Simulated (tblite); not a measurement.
Geometry relaxation, with input and output: C6H8O2Si (part 1 of 2)

- system: C6H8O2Si
- method: GFN2-xTB geometry optimisation, gas phase (tblite 0.8.0)

It belongs to a series of runs on one base structure; here: H on C replaced by vinyl.

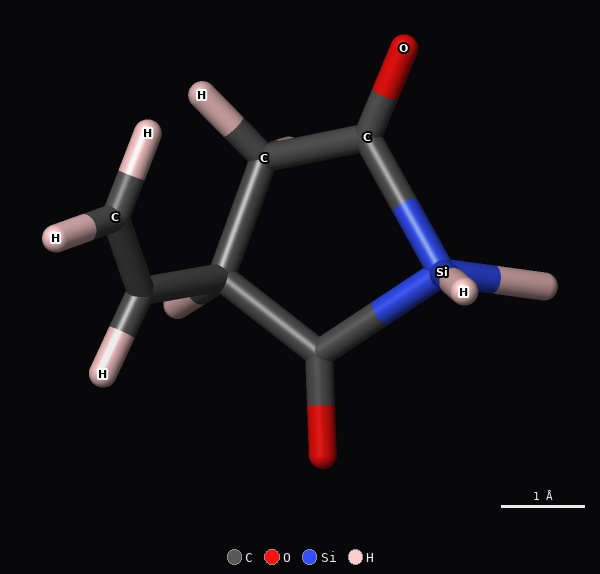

**Figure 1.** The structure as given in the input (stick view, seen at a tilt).

## Input file
```
{"job": {"kind": "relax", "xc": "GFN2-xTB", "basis": "xTB"}, "charge": 0, "multiplicity": 1}
C     -2.211800    -0.272000     0.800900
C     -1.508500    -0.769100    -0.221600
C     -0.270400    -0.180300    -0.864700
C      0.104600     1.274900    -0.479800
C      0.983500     1.245000     0.765000
O      1.150500     2.136700     1.569000
Si     1.957600    -0.377700     0.839600
C      0.896200    -1.099500    -0.551800
O      1.142900    -2.201000    -1.035500
H     -3.090700    -0.809300     1.183600
H     -1.993400     0.671600     1.286600
H     -1.827800    -1.735000    -0.625900
H     -0.447600    -0.189700    -1.943100
H     -0.767300     1.896900    -0.297900
H      0.687500     1.736500    -1.275400
H      3.387800    -0.216900     0.469700
H      1.799900    -1.098900     2.144500
```

The first line tells a small driver script what to run in tblite; the rest is the geometry in Å.

Hardware: 1 CPU thread, shared host.

Command:
```bash
OMP_NUM_THREADS=1 python <driver script> task.json out
```

## The program's output
```
step      E/eV     max force
  0    -726.45384    1.807
  1    -726.52561    2.035
  2    -726.58961    0.591
  3    -726.61583    0.473
  4    -726.63547    0.531
  5    -726.65189    0.394
  6    -726.66207    0.285
  7    -726.66673    0.167
  8    -726.66960    0.128
  9    -726.67135    0.138
 10    -726.67233    0.109
 11    -726.67314    0.084
 12    -726.67449    0.106
 13    -726.67578    0.144
 14    -726.67768    0.121
 15    -726.67943    0.114
 16    -726.68115    0.102
 17    -726.68284    0.138
 18    -726.68466    0.146
 19    -726.68636    0.094
 20    -726.68770    0.082
 21    -726.68874    0.089
 22    -726.68987    0.101
 23    -726.69136    0.101
 24    -726.69322    0.131
 25    -726.69521    0.116
 26    -726.69708    0.109
 27    -726.69888    0.135
 28    -726.70082    0.140
 29    -726.70279    0.117
 30    -726.70454    0.120
 31    -726.70610    0.115
 32    -726.70779    0.137
 33    -726.70995    0.139
 34    -726.71248    0.146
 35    -726.71483    0.136
 36    -726.71664    0.096
 37    -726.71811    0.094
 38    -726.71941    0.083
 39    -726.72034    0.085
 40    -726.72094    0.062
 41    -726.72139    0.069
 42    -726.72189    0.064
 43    -726.72254    0.062
 44    -726.72280    0.058
 45    -726.72302    0.045
 46    -726.72327    0.041
 47    -726.72362    0.058
 48    -726.72400    0.053
 49    -726.72433    0.040
 50    -726.72459    0.039
 51    -726.72484    0.040
 52    -726.72509    0.039
 53    -726.72533    0.035
 54    -726.72553    0.035
 55    -726.72571    0.042
 56    -726.72590    0.037
 57    -726.72606    0.028
 58    -726.72622    0.028
 59    -726.72639    0.042
 60    -726.72664    0.055
 61    -726.72700    0.077
 62    -726.72745    0.078
 63    -726.72795    0.076
 64    -726.72852    0.070
 65    -726.72923    0.088
 66    -726.73004    0.072
 67    -726.73070    0.056
 68    -726.73115    0.049
 69    -726.73154    0.065
 70    -726.73196    0.078
 71    -726.73239    0.067
 72    -726.73280    0.056
 73    -726.73310    0.041
 74    -726.73327    0.032
 75    -726.73337    0.041
 76    -726.73350    0.026
 77    -726.73359    0.040
 78    -726.73365    0.015
 79    -726.73369    0.015
 80    -726.73374    0.027
 81    -726.73380    0.036
 82    -726.73387    0.035
 83    -726.73393    0.020
 84    -726.73398    0.014
 85    -726.73401    0.022
 86    -726.73405    0.026
 87    -726.73408    0.018
 88    -726.73410    0.009
```

## Trajectory as extended XYZ (Å, eV, eV/Å), 13 of the 89 frames kept, from step=0 to step=88
```
17
Properties=species:S:1:pos:R:3:forces:R:3 step=0 energy=-726.45384
C    -2.2118   -0.2720    0.8009    0.0990  -0.3510  -0.3950
C    -1.5085   -0.7691   -0.2216   -0.3980   0.1010   0.7810
C    -0.2704   -0.1803   -0.8647   -0.3090   0.3310  -0.4760
C     0.1046    1.2749   -0.4798   -0.1510  -0.4850   0.7940
C     0.9835    1.2450    0.7650    0.4400   0.4760   0.2570
O     1.1505    2.1367    1.5690   -0.5880   0.1370  -0.4750
Si    1.9576   -0.3777    0.8396    0.8510  -0.5190   0.9270
C     0.8962   -1.0995   -0.5518    0.6390  -1.6720  -0.2490
O     1.1429   -2.2010   -1.0355   -0.9110   1.3930   0.0980
H    -3.0907   -0.8093    1.1836    0.5780   0.3590  -0.2690
H    -1.9934    0.6716    1.2866    0.0370  -0.2270  -0.1170
H    -1.8278   -1.7350   -0.6259    0.3050   0.3790  -0.0150
H    -0.4476   -0.1897   -1.9431   -0.0650  -0.1910  -0.1830
H    -0.7673    1.8969   -0.2979   -0.1720   0.0320  -0.1040
H     0.6875    1.7365   -1.2754    0.0810  -0.0400  -0.0350
H     3.3878   -0.2169    0.4697   -0.4810  -0.0310   0.0810
H     1.7999   -1.0989    2.1445    0.0460   0.3090  -0.6190
17
Properties=species:S:1:pos:R:3:forces:R:3 step=7 energy=-726.66673
C    -2.1916   -0.2676    0.7924    0.0210   0.0370   0.0700
C    -1.4854   -0.7633   -0.2072   -0.0400  -0.0350   0.0060
C    -0.2660   -0.1751   -0.8674   -0.1020   0.0160   0.0510
C     0.0997    1.2431   -0.4398    0.0010   0.0600  -0.0730
C     1.0080    1.2611    0.7756   -0.1450  -0.0050   0.0590
O     1.0756    2.1977    1.5324   -0.0080   0.0350   0.0050
Si    1.9868   -0.3928    0.8744   -0.0280  -0.0330   0.0390
C     0.8903   -1.1262   -0.5321    0.0360   0.0930  -0.0140
O     1.0486   -2.1755   -1.0987   -0.0170  -0.1560  -0.0560
H    -3.0574   -0.7923    1.1659    0.0700   0.0380  -0.0290
H    -1.9720    0.6670    1.2801    0.0830  -0.0010  -0.0150
H    -1.7859   -1.7088   -0.6396    0.0550  -0.0390  -0.0280
H    -0.4492   -0.2208   -1.9481    0.0630  -0.0020   0.0190
H    -0.7736    1.8794   -0.2929   -0.0480  -0.0470   0.0680
H     0.6839    1.7061   -1.2384    0.1050   0.0420  -0.0590
H     3.3802   -0.2208    0.4684   -0.0660  -0.0330   0.0050
H     1.8010   -1.0991    2.1382    0.0200   0.0300  -0.0480
17
Properties=species:S:1:pos:R:3:forces:R:3 step=15 energy=-726.67943
C    -2.1597   -0.2654    0.7986    0.0300   0.0350   0.0190
C    -1.4722   -0.7669   -0.2117   -0.0240  -0.0200  -0.0100
C    -0.2603   -0.1707   -0.8797   -0.0960  -0.0020   0.0010
C     0.0927    1.2490   -0.4468   -0.0080  -0.0060  -0.0310
C     0.9742    1.2610    0.7865   -0.0290   0.0320   0.0210
O     1.0444    2.2032    1.5364   -0.0260  -0.0210   0.0270
Si    1.9518   -0.3922    0.8774    0.0460  -0.0550   0.0570
C     0.8855   -1.1300   -0.5416   -0.0410   0.0360   0.0100
O     1.0261   -2.1888   -1.0974    0.0270  -0.0500  -0.0050
H    -3.0337   -0.7690    1.1820    0.1130   0.0130  -0.0120
H    -1.9105    0.6676    1.2758    0.0140  -0.0080   0.0000
H    -1.7625   -1.7183   -0.6388   -0.0140   0.0040  -0.0210
H    -0.4327   -0.2195   -1.9603   -0.0170   0.0190  -0.0180
H    -0.7925    1.8687   -0.2936    0.0230  -0.0030  -0.0590
H     0.6989    1.7186   -1.2282   -0.0310   0.0330  -0.0120
H     3.3389   -0.2337    0.4689    0.0790   0.0330  -0.0410
H     1.8046   -1.1017    2.1358   -0.0460  -0.0410   0.0750
17
Properties=species:S:1:pos:R:3:forces:R:3 step=22 energy=-726.68987
C    -2.1028   -0.2566    0.8071   -0.0110  -0.0110   0.0180
C    -1.4614   -0.7673   -0.2287    0.0270   0.0190   0.0270
C    -0.2585   -0.1667   -0.9078   -0.0310   0.0130   0.0060
C     0.0842    1.2524   -0.4606    0.0060  -0.0220  -0.0180
C     0.9370    1.2492    0.7986   -0.0360   0.0720  -0.0570
O     0.9873    2.1856    1.5575   -0.0290  -0.0550   0.0230
Si    1.9266   -0.4043    0.8988   -0.0450   0.0060  -0.0160
C     0.8736   -1.1330   -0.5402   -0.0160   0.0370  -0.0240
O     1.0140   -2.1998   -1.0815    0.0210  -0.0320  -0.0150
H    -2.9670   -0.7497    1.2200    0.0470  -0.0050   0.0300
H    -1.8244    0.6745    1.2733   -0.0120  -0.0470  -0.0150
H    -1.7601   -1.7228   -0.6446   -0.0290   0.0960  -0.0070
H    -0.4318   -0.2071   -1.9893    0.0320  -0.0310   0.0260
H    -0.8107    1.8666   -0.3319    0.0640  -0.0290   0.0130
H     0.6970    1.7422   -1.2250    0.0210  -0.0500   0.0050
H     3.3073   -0.2306    0.4580    0.0040   0.0200   0.0290
H     1.7826   -1.1206    2.1594   -0.0150   0.0180  -0.0270
17
Properties=species:S:1:pos:R:3:forces:R:3 step=29 energy=-726.70279
C    -2.0198   -0.2507    0.8423    0.0130  -0.0300   0.0060
C    -1.4480   -0.7468   -0.2394   -0.0410   0.0300  -0.0590
C    -0.2579   -0.1639   -0.9440    0.0950   0.0250  -0.0180
C     0.0898    1.2534   -0.4967    0.0090   0.0080   0.0180
C     0.8851    1.2383    0.8002   -0.0810  -0.0190  -0.0090
O     0.8570    2.1357    1.6060   -0.0100  -0.0030  -0.0530
Si    1.8813   -0.4064    0.9079    0.0060   0.0000  -0.0010
C     0.8602   -1.1376   -0.5514    0.0450  -0.0190   0.0230
O     1.0070   -2.2125   -1.0756   -0.0230   0.0430  -0.0310
H    -2.8468   -0.7512    1.3113   -0.0840   0.0010   0.0100
H    -1.7090    0.6744    1.2922    0.0410  -0.0050   0.1090
H    -1.7999   -1.6688   -0.6780   -0.0290  -0.0820   0.0250
H    -0.4162   -0.2202   -2.0259   -0.0300   0.0080   0.0280
H    -0.8061    1.8669   -0.3853    0.0300   0.0420  -0.0580
H     0.7289    1.7305   -1.2452    0.0300  -0.0140   0.0150
H     3.2612   -0.2016    0.4805    0.0310  -0.0020   0.0300
H     1.7260   -1.1274    2.1644   -0.0010   0.0180  -0.0350
17
Properties=species:S:1:pos:R:3:forces:R:3 step=37 energy=-726.71811
C    -1.9548   -0.2625    0.8875    0.0070  -0.0050   0.0510
C    -1.4526   -0.7261   -0.2430    0.0230  -0.0320   0.0030
C    -0.2623   -0.1637   -0.9671    0.0510   0.0290  -0.0210
C     0.0981    1.2544   -0.5374    0.0160   0.0250   0.0250
C     0.8193    1.2242    0.7970    0.0240   0.0400   0.0030
O     0.7280    2.0984    1.6226    0.0140   0.0410   0.0200
Si    1.8550   -0.3962    0.9065   -0.0260  -0.0360   0.0010
C     0.8595   -1.1335   -0.5713   -0.0040  -0.0020   0.0180
O     1.0058   -2.2053   -1.1010    0.0360   0.0230   0.0040
H    -2.7867   -0.7430    1.3694   -0.0720  -0.0540  -0.0220
H    -1.5868    0.6158    1.3845    0.0660   0.0660   0.0100
H    -1.8564   -1.6251   -0.6854   -0.0290  -0.0250  -0.0570
H    -0.4193   -0.2296   -2.0473   -0.0800  -0.0070   0.0010
H    -0.7764    1.9054   -0.4928   -0.0250  -0.0120  -0.0100
H     0.8016    1.6947   -1.2502    0.0200  -0.0460  -0.0220
H     3.2501   -0.1693    0.5385   -0.0260   0.0020   0.0040
H     1.6709   -1.1265    2.1526    0.0050  -0.0060  -0.0080
17
Properties=species:S:1:pos:R:3:forces:R:3 step=44 energy=-726.72280
C    -1.9439   -0.2732    0.9032   -0.0140   0.0050  -0.0190
C    -1.4522   -0.7272   -0.2364   -0.0020  -0.0130   0.0160
C    -0.2643   -0.1644   -0.9655   -0.0020   0.0070   0.0030
C     0.1040    1.2551   -0.5435    0.0030   0.0110   0.0150
C     0.8137    1.2333    0.7982    0.0110  -0.0040   0.0140
O     0.7187    2.1071    1.6246    0.0050   0.0080  -0.0570
Si    1.8457   -0.3915    0.9107   -0.0090  -0.0160   0.0020
C     0.8620   -1.1285   -0.5748   -0.0040   0.0020  -0.0090
O     1.0231   -2.1946   -1.1115    0.0250   0.0120  -0.0010
H    -2.7940   -0.7459    1.3639    0.0030  -0.0060   0.0270
H    -1.5571    0.5951    1.4079    0.0070  -0.0130   0.0050
H    -1.8737   -1.6108   -0.6970   -0.0100   0.0110  -0.0130
H    -0.4502   -0.2302   -2.0415    0.0210   0.0000  -0.0030
H    -0.7669    1.9120   -0.5221   -0.0050   0.0080   0.0070
H     0.8231    1.6700   -1.2569   -0.0050  -0.0070   0.0020
H     3.2431   -0.1629    0.5540   -0.0180   0.0040  -0.0040
H     1.6621   -1.1314    2.1499   -0.0080  -0.0090   0.0140
```

Timing: the GFN2-xTB geometry optimisation behind this (17 atoms in its input) took 4.3 s of wall time on one thread of Intel Xeon at 2.5 GHz, with a peak memory of 0.18 GiB. The machine was shared with other jobs.
